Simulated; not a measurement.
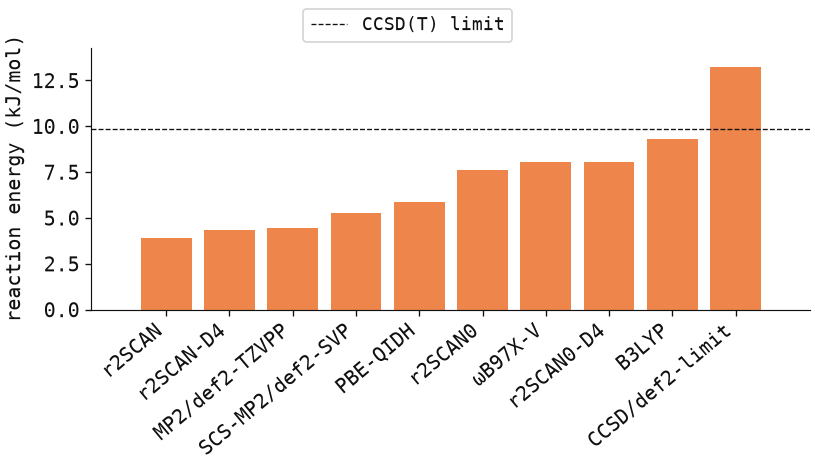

Electronic reaction energy of CH₄B₂O₂ (BOB1CO1) + HCl (Cl) → CH₂BClO (ClB1CO1) + BH₃O (BO) (SMILES in brackets) at several levels (functionals in def2-TZVPP unless a basis is named), isolated molecules at PBE0-D4 triple-zeta geometries, minima by their frequencies, no zero-point or thermal terms. The line is frozen-core CCSD(T) at the basis limit (MP2 extrapolated from triple and quadruple zeta, plus CCSD(T) less MP2 in a smaller set). PBE-QIDH holds a correlation term that converges slowly with the basis, so part of the distance to the limit is basis error. No dispersion term is added to r2SCAN, PBE-QIDH, r2SCAN0 and B3LYP. The distance of MP2/def2-TZVPP and SCS-MP2/def2-SVP to the limit includes basis error.

### What range do the values span, the line included?

From 3.9 kJ/mol (r2SCAN) to 13.2 kJ/mol (CCSD/def2-limit).

### Give the values.

| level | kJ/mol | less CCSD(T) limit |
| --- | --- | --- |
| r2SCAN | 3.9 | −6.0 |
| r2SCAN-D4 | 4.3 | −5.5 |
| MP2/def2-TZVPP | 4.4 | −5.4 |
| SCS-MP2/def2-SVP | 5.3 | −4.6 |
| PBE-QIDH | 5.9 | −4.0 |
| r2SCAN0 | 7.6 | −2.3 |
| ωB97X-V | 8.0 | −1.8 |
| r2SCAN0-D4 | 8.1 | −1.8 |
| B3LYP | 9.3 | −0.6 |
| CCSD/def2-limit | 13.2 | 3.4 |
| CCSD(T) limit | 9.9 | 0.0 |

Caveats: one conformer of each flexible molecule.
